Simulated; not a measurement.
CFSTe (charge −1)

Input file:

```
crystal:
  periodic: [false, false, false]
  atoms:
    - {symbol: C, position_ang: [0.000000, 0.000000, -1.161882]}
    - {symbol: F, position_ang: [0.000000, 0.000000, 3.089902]}
    - {symbol: S, position_ang: [0.000000, 0.000000, -2.757920]}
    - {symbol: Te, position_ang: [0.000000, 0.000000, 0.829900]}
basis:
  gaussian: {orbitals: def2-TZVPD}
total_charge: -1
hamiltonian: {xc: {name: PBE0}}
output: {forces: true, orbitals: {seedname: orbitals}}
```

Launched as:

```sh
dft run input.yaml --threads 1 --pin off --max-ram 2610MiB --events-out events.jsonl --progress --plain --runs-dir runs
```

Geometry: r2SCAN-D4/def2-SVPD; core potentials replace the inner electrons of Te.

The calculation used isolated molecule in a Gaussian basis; Kohn-Sham density functional theory, functional PBE0.

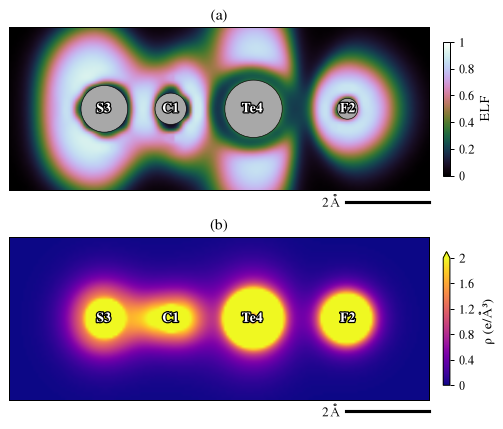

Figure 1. (a) electron localisation function; (b) electron density on a plane that holds the molecular axis. Grey discs cover the atomic cores in the ELF map.

Question: Describe what can be read from this map.

Answer: The section cuts through C, F, S and Te sites. C–S (1.60 Å): ρ is about 1.7 e/Å³ halfway; the ELF peaks at about 0.90 between the atoms (localised, covalent bonding). C–Te (1.99 Å): ρ is about 0.88 e/Å³ halfway; the ELF peaks at about 0.90 between the atoms (a covalent bond). Te–F (2.26 Å): the density is about 0.44 e/Å³ at the midpoint; the ELF is about 0.20 at the midpoint. The ELF also peaks beside Te4 and S3, away from the bonds: lone-pair regions.

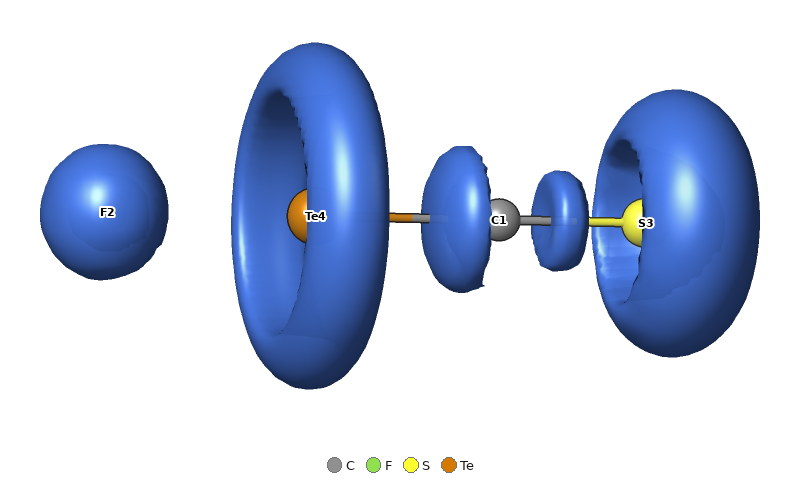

Figure 2. Isosurface of the electron localisation function at 0.8 (blue), seen from one side. Only the valence region is drawn (cores and ρ < 0.01 e/Å³ removed).

Question: Describe the localisation domains.

Answer: The ELF exceeds this value in one region between bonded C–S atoms (shared pairs), one region between bonded C–Te atoms (shared pairs), one ring or bowl of non-bonding electrons around S, one region wrapped around F (its valence shell) and one region wrapped around Te (its valence shell).

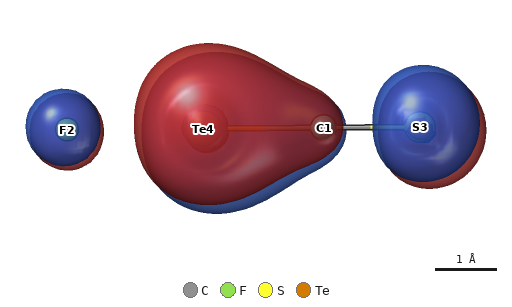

Figure 3. The HOMO at ±0.1 Å⁻³ᐟ² (blue and red are the two phases), seen from one side.

Question: What is the character of this orbital?

Answer: Its weight (Hirshfeld) is mainly on Te4 (about 60 %), S3 (about 20 %), F2 (about 10 %) and C1 (about 10 %). It is one of a degenerate set, so its orientation is arbitrary. Its energy is −2.08 eV.

Time and hardware: the run behind this (4 atoms in its input) took 18 s of wall time on one thread of Intel Xeon at 2.5 GHz (Skylake/Cascade Lake). The host was shared, and the program was a development build.
